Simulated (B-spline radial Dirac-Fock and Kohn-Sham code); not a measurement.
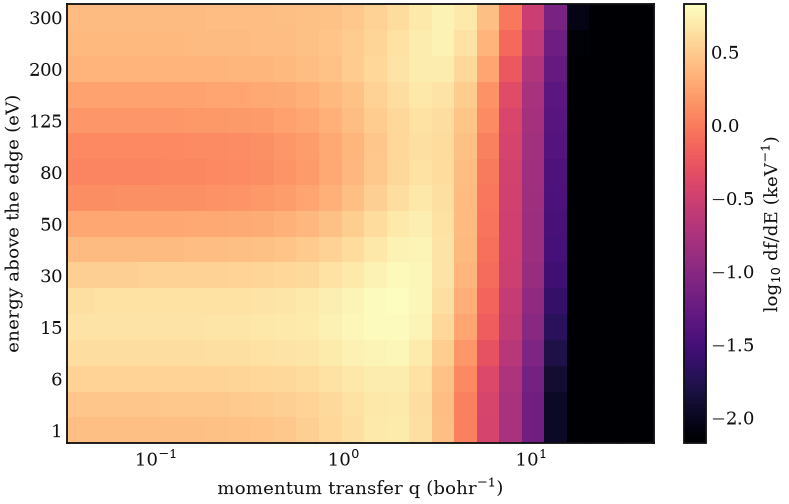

The generalised oscillator strength of one subshell against momentum transfer and energy above the edge (a Bethe surface; one row an energy, not to scale). It refers to the holmium atom, N4 (4d3/2) edge at 160.0 eV. Computed with a B-spline radial atomic code: first Born approximation, a Dirac–Hartree–Slater potential with a Latter tail, continuum alone (no white lines).

### Is there a maximum at finite q at 100 eV above the edge?

Yes, 4.27 keV⁻¹ near q = 2.5 bohr⁻¹.

### What is the optical limit 100 eV above the edge?

1.20 keV⁻¹.
